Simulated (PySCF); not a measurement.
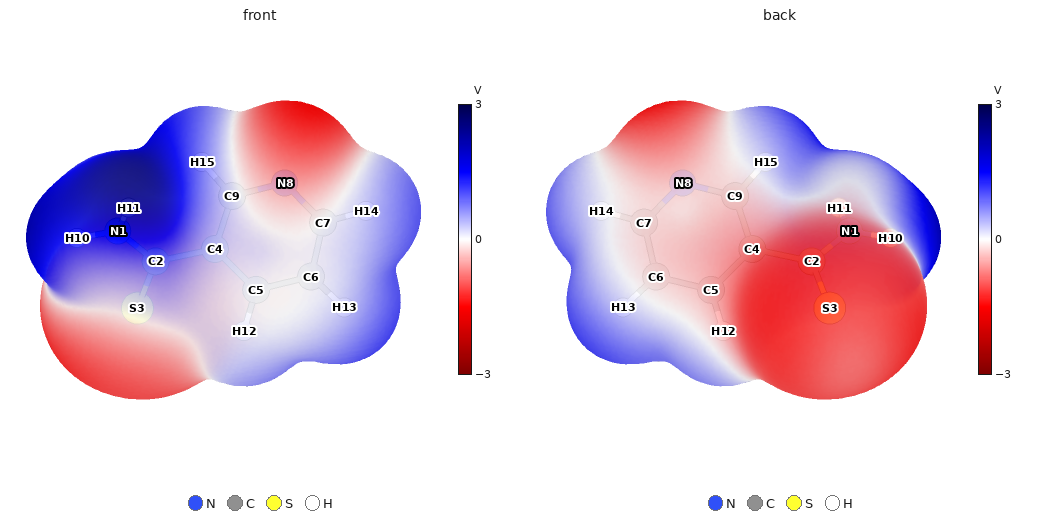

The picture shows: C6H6N2S. The molecular electrostatic potential painted on the density surface at 0.001 e/bohr³, seen from the front and from behind; red is negative and blue positive.

Geometry: PBE0-D3(BJ)/def2-SVP.

These are results of PySCF, wB97X-D/pcSseg-1, SCF density, in a chloroform solvent model, non-relativistic, not measurements.

Input file:

```
{"job": {"xc": "wB97X-D", "basis": "pcSseg-1", "solvent": "chloroform", "kind": "nmr", "pop": true}, "charge": 0, "multiplicity": 1}
N      2.603054    -0.307170    -0.210895
C      1.635216     0.585020    -0.484712
S      1.776224     1.696146    -1.699651
C      0.416987     0.481176     0.357902
C     -0.387855     1.601138     0.594793
C     -1.519946     1.460284     1.384234
C     -1.819456     0.198769     1.903602
N     -1.080307    -0.880670     1.668010
C      0.005490    -0.738125     0.917073
H      3.449934    -0.275598    -0.764394
H      2.584623    -0.872362     0.627603
H     -0.102664     2.555066     0.144733
H     -2.166496     2.313583     1.598277
H     -2.703084     0.056924     2.536399
H      0.569927    -1.656274     0.712616
```

Launched as:

```sh
OMP_NUM_THREADS=1 python ens_run.py task.json out
```

Where is the surface potential most negative and most positive?

The most negative region (about −1.4 V) lies over S3 and N8, the most positive (about +2.5 V) over H11.

Timing: the wB97X-D/pcSseg-1 NMR shielding run behind this (15 atoms in its input) needed 57 s of wall time on one thread of Arm Neoverse V2, with a peak memory of 1.2 GiB. The host was shared, so the time is rough.
